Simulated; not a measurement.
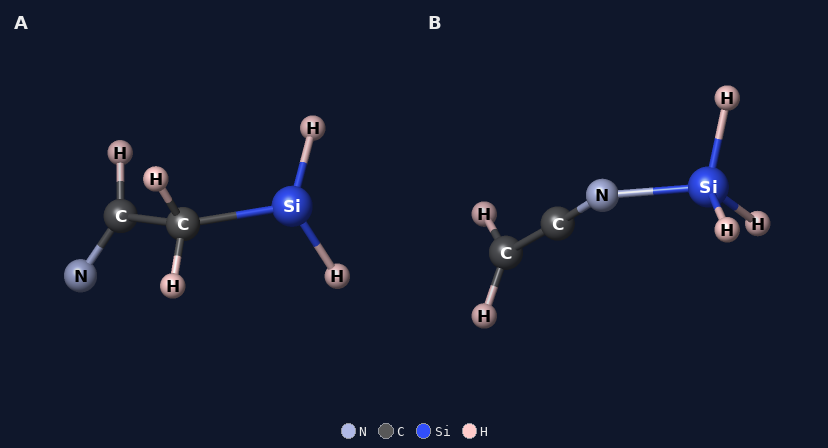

2 stationary structures of one formula. Geometries: PBE-D4/def2-SVP. Electronic energies: PBE-D4/def2-SVP, without zero-point energy. No frequency run is at hand to confirm each as a minimum. Each is one conformer, not always the lowest.

> Which structure is the most stable?

B is lowest; A lies 2.596 eV above it.

Of two timed runs behind this (inputs of 9 atoms), the shorter took 18 s of wall time and the longer 29 s, on 2 threads of Arm Neoverse V1. The hosts were shared with other jobs. The program was a development build.
